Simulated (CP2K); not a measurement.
# GFN2-xTB run of C2H6GeS (SMILES C[C](=S)[GeH3])

What is the vertical ionisation energy of C2H6GeS at GFN2-xTB? 

Program for the calculation: CP2K 2026.2.

2 further runs of the same task are left out: 2 set aside as unsound or not needed.

## Step 1: Starting point

The species is C2H6GeS (10 atoms), meant as a singlet with charge 0. As SMILES, `C[C](=S)[GeH3]`. Geometry: a GFN2-xTB relaxation, a rough one for these elements and not checked as a minimum.

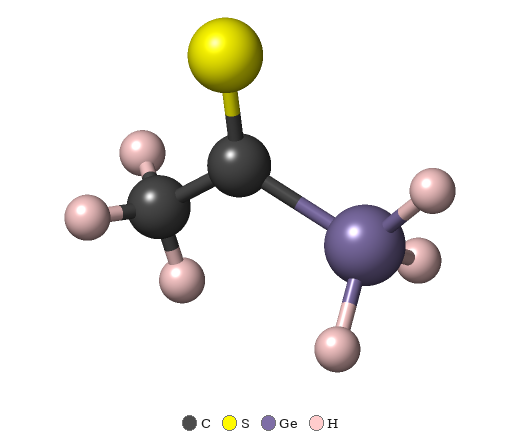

Viewed from a chosen angle; carbon dark grey, sulfur yellow, germanium purple, hydrogen pink.

## Step 2: The energy at GFN2-xTB

Input file molecule.xyz:

```xyz
10

C     -0.324170     1.229970    -0.746340
C     -0.384020    -0.241230    -0.536320
S     -1.193140    -1.208810    -1.560780
Ge     0.532490    -1.018430     1.019490
H      0.233620     1.718330     0.053380
H     -1.331150     1.646270    -0.790890
H      0.152270     1.451180    -1.702440
H      0.377610    -2.496860     1.004930
H     -0.043220    -0.441470     2.273990
H      1.979720    -0.638940     0.984990
```

Input file mol.inp:

```
&GLOBAL
  PROJECT_NAME mol
  RUN_TYPE ENERGY
  PRINT_LEVEL MEDIUM
&END

&FORCE_EVAL
  METHOD QUICKSTEP
  &DFT
    CHARGE 0
    MULTIPLICITY 1
    &QS
      METHOD XTB
      EPS_DEFAULT 1.0E-10
      &XTB
        GFN_TYPE TBLITE
        &TBLITE
          METHOD GFN2
        &END
        CHECK_ATOMIC_CHARGES F
      &END
    &END
    &POISSON
      PERIODIC NONE
      POISSON_SOLVER ANALYTIC
    &END
    &SCF
      SCF_GUESS ATOMIC
      EPS_SCF 1.0E-07
      MAX_SCF 150
      ADDED_MOS 8
      &DIAGONALIZATION
        ALGORITHM STANDARD
      &END
      &MIXING
        METHOD DIRECT_P_MIXING
        ALPHA 0.4
      &END
      &SMEAR ON
        METHOD FERMI_DIRAC
        ELECTRONIC_TEMPERATURE [K] 300
      &END
    &END
    &PRINT
      &MOMENTS
        PERIODIC F
        REFERENCE COM
        MAX_MOMENT 1
      &END
      &MO ON
        ENERGIES T
        OCCUPATION_NUMBERS T
        NDIGITS 6
        &EACH
          QS_SCF 0
        &END
        ADD_LAST NUMERIC
      &END
      &HIRSHFELD OFF
      &END
    &END
  &END
  &SUBSYS
    &CELL
      ABC [angstrom] 11.3 12.2 12
      PERIODIC NONE
    &END
    &TOPOLOGY
      COORD_FILE_NAME molecule.xyz
      COORD_FILE_FORMAT XYZ
      &CENTER_COORDINATES
      &END
    &END
  &END
&END
```

Started as:

```sh
$ OMP_NUM_THREADS=1 cp2k.psmp mol.inp > mol.out
```

Log, cut to the lines that bear on the results:

```text
CP2K| version string:                                       CP2K version 2026.2
[...]
 GLOBAL| Method name                                                        CP2K
[...]
 GLOBAL| Run type                                                         ENERGY
[...]
                             - Atoms:                                         10
[...]
                             - Spherical basis functions:                     32
[...]
 Number of electrons:                                                         24
[...]
  *** SCF run converged in    16 steps ***
[...]
  Fermi energy:                                                -0.33098718021544
[...]
 TB_DIPOLE| Moment [Debye]          1.29505770       1.58675080       1.62288850
 TB_DIPOLE| Derivative [a.u.]       0.00000000       0.00000000       0.00000000
[...]
 ENERGY| Total FORCE_EVAL ( QS ) energy [hartree]            -12.463678317754482
[...]
```

Run time: 1.2 s. Hardware: 1 thread of Intel Xeon Platinum 8488C (Sapphire Rapids), shared host; peak memory 0.19 GiB.

## Step 3: The doublet cation

molecule.xyz is that of step 2.

Input file calc.inp:

```
&GLOBAL
 PROJECT_NAME calc
 RUN_TYPE ENERGY
 PRINT_LEVEL MEDIUM
&END GLOBAL

&FORCE_EVAL
 METHOD Quickstep
 &DFT
  CHARGE 1
  MULTIPLICITY 2
  UKS T
  &QS
   METHOD XTB
   EPS_DEFAULT 1.0E-10
   &XTB
    GFN_TYPE TBLITE
    &TBLITE
     METHOD GFN2
    &END TBLITE
    CHECK_ATOMIC_CHARGES F
   &END XTB
  &END QS
  ! isolated system
  &POISSON
   PERIODIC NONE
   POISSON_SOLVER ANALYTIC
  &END POISSON
  &SCF
   SCF_GUESS ATOMIC
   EPS_SCF 1.0E-07
   MAX_SCF 150
   ADDED_MOS 8
   &DIAGONALIZATION
    ALGORITHM STANDARD
   &END DIAGONALIZATION
   &MIXING
    METHOD DIRECT_P_MIXING
    ALPHA 0.4
   &END MIXING
  &END SCF
  &PRINT
   &MOMENTS
    PERIODIC F
    REFERENCE COM
    MAX_MOMENT 1
   &END MOMENTS
   &MO ON
    ENERGIES T
    OCCUPATION_NUMBERS T
    NDIGITS 6
    &EACH
     QS_SCF 0
    &END EACH
    ADD_LAST NUMERIC
   &END MO
   &HIRSHFELD OFF
   &END HIRSHFELD
  &END PRINT
 &END DFT
 ! atoms, cell and kinds
 &SUBSYS
  &CELL
   ABC 11.3 12.2 12
   PERIODIC NONE
  &END CELL
  &TOPOLOGY
   COORD_FILE_NAME molecule.xyz
   COORD_FILE_FORMAT XYZ
   &CENTER_COORDINATES
   &END CENTER_COORDINATES
  &END TOPOLOGY
 &END SUBSYS
&END FORCE_EVAL
```

Started as:

```sh
$ OMP_NUM_THREADS=1 cp2k.psmp -i calc.inp -o calc.out
```

Log, cut to the lines that bear on the results:

```text
CP2K| version string:                                       CP2K version 2026.2
[...]
 GLOBAL| Method name                                                        CP2K
[...]
 GLOBAL| Run type                                                         ENERGY
[...]
                             - Atoms:                                         10
[...]
                             - Spherical basis functions:                     32
[...]
 Number of electrons:                                                         12
[...]
  *** SCF run converged in    18 steps ***
[...]
  Fermi energy:                                                -0.58872476136696
[...]
 TB_DIPOLE| Moment [Debye]         -0.98036194       1.95441923      -1.90821459
 TB_DIPOLE| Derivative [a.u.]       0.00000000       0.00000000       0.00000000
[...]
 ENERGY| Total FORCE_EVAL ( QS ) energy [hartree]            -11.994401502416791
[...]
```

Wall time 1.2 s (1 thread of Intel Xeon Platinum 8488C (Sapphire Rapids), shared host); peak memory 0.19 GiB.

## Step 4: Results

At GFN2-xTB:

| quantity | value |
| --- | --- |
| singlet C2H6GeS: total energy | -12.46368 Eh |
| singlet C2H6GeS: dipole moment (from atomic charges alone) | 2.61 D |
| singlet C2H6GeS: HOMO energy | -9.66 eV |
| singlet C2H6GeS: LUMO energy | -8.36 eV |
| singlet C2H6GeS: HOMO–LUMO gap | 1.30 eV |
| doublet cation: total energy | -11.99440 Eh |
| doublet cation: HOMO energy (highest over α and β) | -16.28 eV |
| doublet cation: LUMO energy (lowest over α and β) | -15.76 eV |
| vertical ionisation energy (to the doublet cation) | 12.770 eV |

In words: Removing an electron at fixed nuclei costs 12.77 eV (294 kcal/mol). xTB total energies overstate such differences by several eV unless an empirical shift is taken off; none is applied here. The dipole (singlet C2H6GeS) comes from point charges on the atoms alone, without atomic dipoles, so it is partial.
